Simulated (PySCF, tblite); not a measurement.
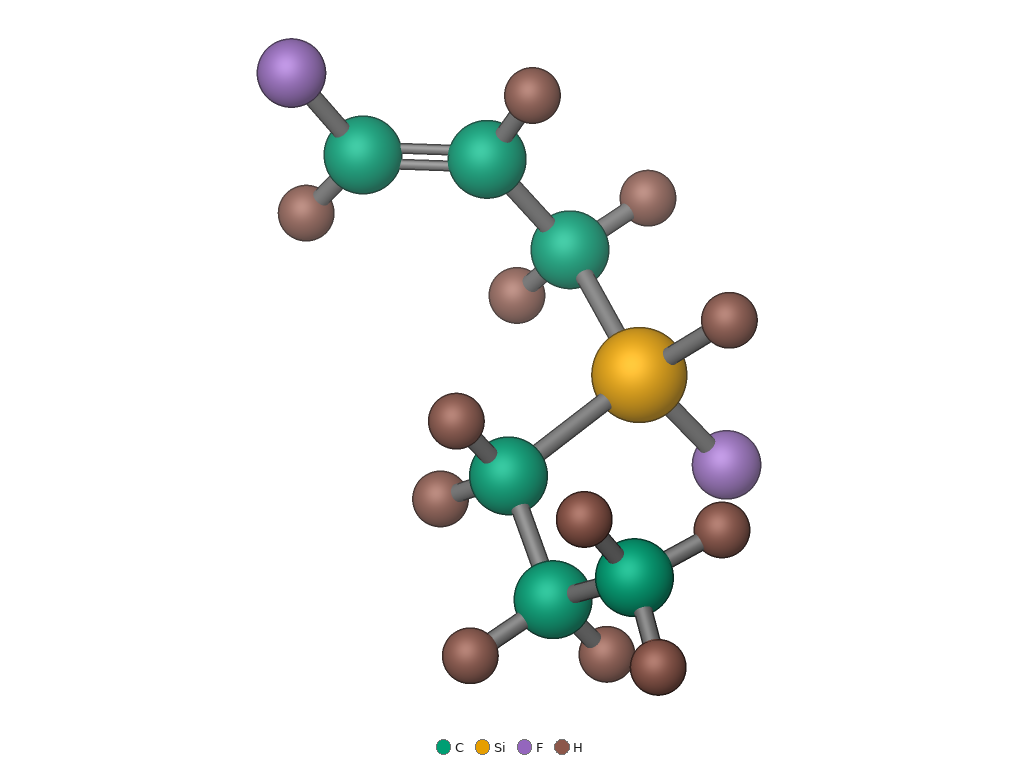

A ball-and-stick model of a molecule.

The computed structure is the end point of a GFN2-xTB optimisation. A GFN2-xTB frequency run at this geometry shows a minimum.

Count the atoms of each element.

Answer. C₆H₁₂F₂Si, 21 atoms: 6 carbon, 12 hydrogen, 2 fluorine and 1 silicon.

How many bonds of each kind are drawn?

Answer. 11 C–H, 4 C–C, 2 C–Si, 1 F–Si, 1 C–F, 1 Si–H.

More results for the same structure follow; atom numbers are the same in all pictures, views and colours differ.

Symmetry

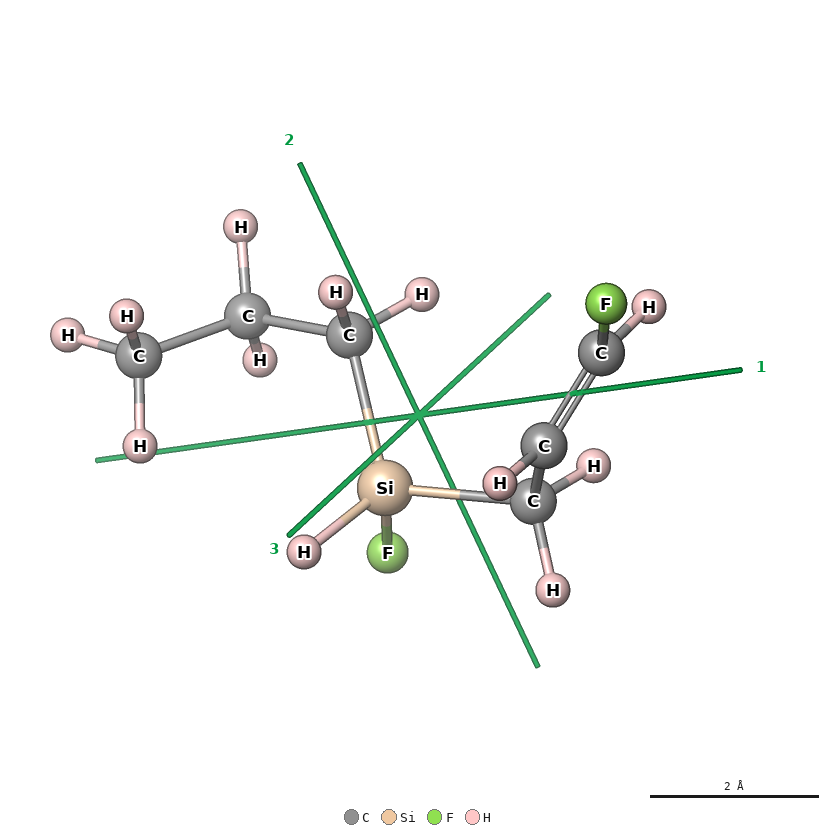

The three principal axes of inertia are drawn and numbered. Distant atoms are faded towards the background colour. A GFN2-xTB frequency run at this geometry shows a minimum. Masses are those of the most abundant isotopes; constants are for the rigid equilibrium geometry.

Which line is the a axis (least moment of inertia), which b and which c?

Answer. a is line 1, b is line 2, c is line 3; the moments are 264, 817, 997 u Å².

What kind of rotor is it, and what are its rotational constants in cm⁻¹?

Answer. An asymmetric top (C1): A = 0.0640, B = 0.0206, C = 0.0169 cm⁻¹. Ray's parameter κ is −0.84, nearer the prolate limit.

Electronic properties

A GFN2-xTB frequency run at this geometry shows a minimum. Method: PBE0/pcSseg-1, gas phase (PySCF 2.14.0).

Estimate the HOMO–LUMO gap.

Answer. 7.19 eV.

Estimate the dipole moment.

Answer. 0.76 D.

Estimate the HOMO energy (Kohn–Sham orbital).

Answer. −7.10 eV.

NMR shielding

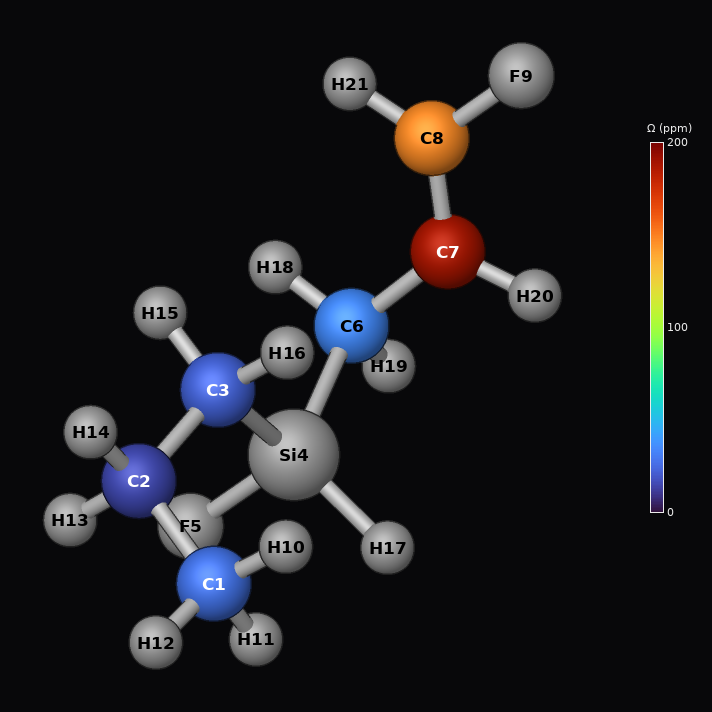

The C atoms are coloured by the span of their shielding tensor. A GFN2-xTB frequency run at this geometry shows a minimum. Method: GIAO PBE0/pcSseg-1 NMR shielding, non-relativistic, gas phase (PySCF 2.14.0). Principal shieldings σ11 ≤ σ22 ≤ σ33, span Ω = σ33 − σ11, skew κ = 3(σiso − σ22)/Ω.

Which C atom has the most anisotropic shielding?

Answer. C7, with a span of 187 ppm.

Give the shielding tensors of the C atoms.

| atom | σ11 | σ22 | σ33 | σiso | Ω | κ |
| --- | --- | --- | --- | --- | --- | --- |
| C1 | 156.1 | 165.8 | 185.2 | 169.1 | 29.2 | 0.33 |
| C2 | 158.3 | 168.9 | 174.1 | 167.1 | 15.7 | −0.34 |
| C3 | 155.1 | 165.8 | 178.7 | 166.5 | 23.5 | 0.09 |
| C6 | 147.9 | 176.1 | 183.4 | 169.1 | 35.5 | −0.59 |
| C7 | −25.6 | 93.1 | 161.8 | 76.5 | 187.4 | −0.27 |
| C8 | −66.4 | 71.5 | 80.4 | 28.5 | 146.8 | −0.88 |

Shieldings and span in ppm.

Charges

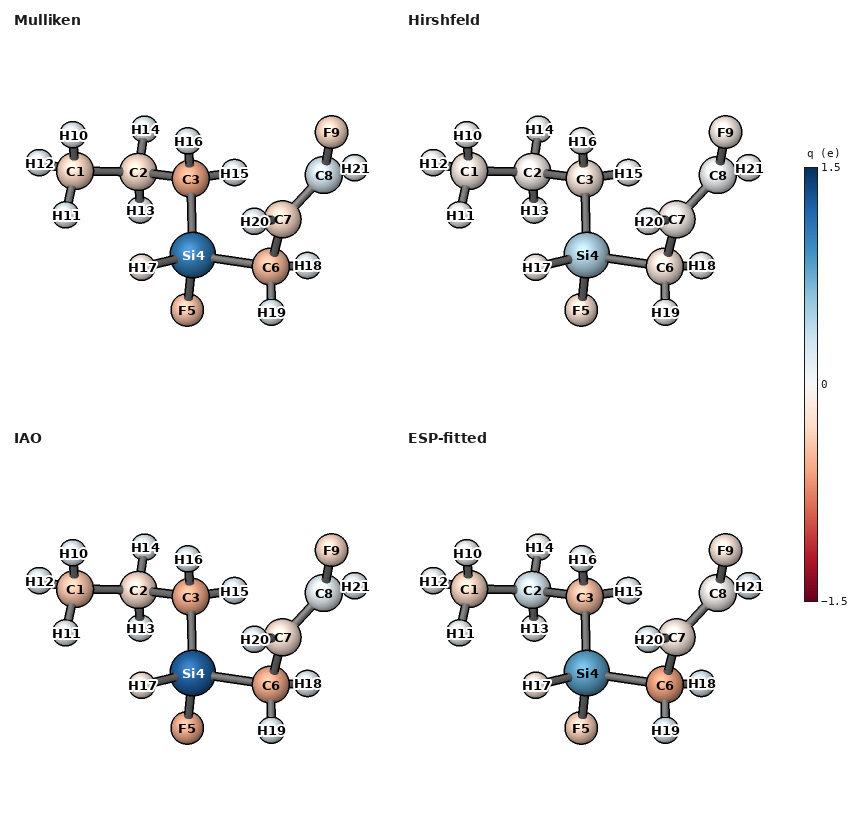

Atomic charges of one calculation by 4 schemes, on one colour scale. A GFN2-xTB frequency run at this geometry shows a minimum. Method: PBE0/pcSseg-1 (PySCF 2.14.0).

On which atom do the schemes disagree most?

Answer. On Si4 (from 0.45 to 1.21 e).

List the charges (e), one line for each set of equivalent atoms.

```csv
atom,Mulliken,Hirshfeld,IAO,ESP-fitted
C1,−0.29,−0.12,−0.42,−0.30
C2,−0.26,−0.06,−0.24,0.22
C3,−0.57,−0.16,−0.56,−0.44
Si4,1.06,0.45,1.21,0.80
F5,−0.43,−0.21,−0.54,−0.34
C6,−0.49,−0.16,−0.55,−0.60
C7,−0.28,−0.07,−0.20,−0.13
C8,0.25,0.03,0.12,−0.04
F9,−0.29,−0.10,−0.28,−0.16
H10,0.11,0.04,0.14,0.07
H11,0.12,0.04,0.14,0.07
H12,0.12,0.04,0.14,0.08
H13,0.13,0.04,0.14,−0.01
H14,0.12,0.04,0.13,−0.01
H15,0.15,0.04,0.15,0.10
H16,0.15,0.04,0.15,0.11
H17,−0.11,−0.08,−0.15,−0.14
H18,0.14,0.05,0.15,0.19
H19,0.16,0.05,0.16,0.20
H20,0.13,0.05,0.16,0.16
H21,0.09,0.06,0.15,0.18
```

Mulliken values depend strongly on the basis set and can even reverse the polarity of a bond. The geometry is semi-empirical. Around Si such bond lengths and angles can be off by a tenth of an ångström or more and by several degrees, and values that hang on the shape move with them.

Wall-clock with 21 atoms in the input: PBE0/pcSseg-1 NMR shielding in PySCF, 44 s, on one thread of Arm Neoverse V2. The hosts were shared with other jobs.
